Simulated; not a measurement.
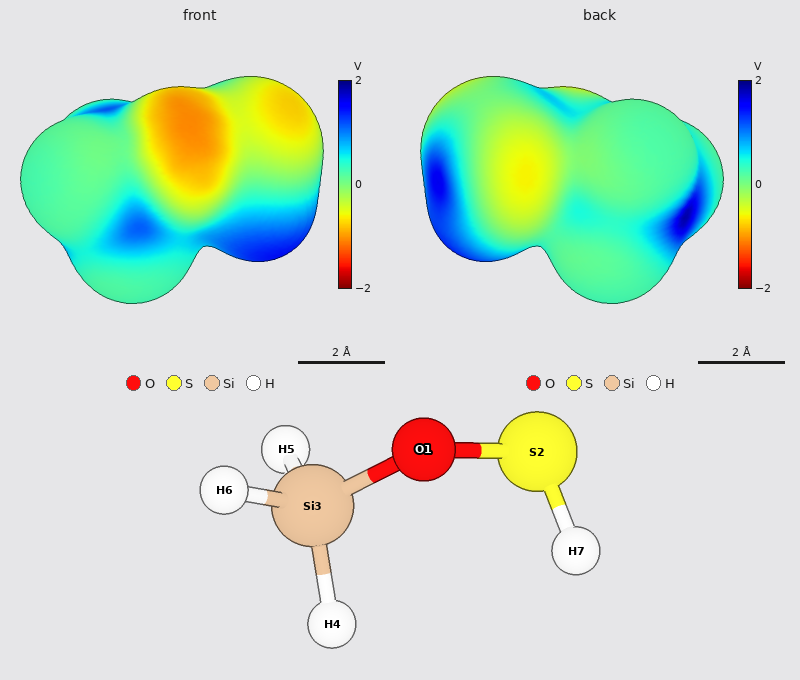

*H4OSSi (SMILES [SiH3]OS). The molecular electrostatic potential painted on the density surface at 0.002 e/bohr³, seen from the front and from behind; red is negative and blue positive. The bare structure is drawn below in the same view.*

Geometry: r2SCAN-D4/def2-TZVP.

Computed with isolated molecule in a Gaussian basis; Kohn-Sham density functional theory, functional PBE0.

```
atom    x (Å)    y (Å)    z (Å)
   O  -0.7586  -2.7618  -0.1976
   S  -0.6990  -3.2106  -1.8079
  Si   0.1349  -1.4021   0.1921
   H  -0.3968  -0.2208  -0.5322
   H   1.5626  -1.5954  -0.1542
   H  -0.0414  -1.2457   1.6542
   H  -1.7354  -2.4655  -2.2516
```

> Where is the surface potential most negative and most positive?

The most negative region (about −1.0 V) lies over O1, the most positive (about +1.7 V) over Si3. O1 is a likely acceptor of a hydrogen bond.

Cost: the run behind this (7 atoms in its input) needed 3.3 s of wall time on 2 threads of Arm Neoverse V1. The host was shared with other jobs. The program was a development build.
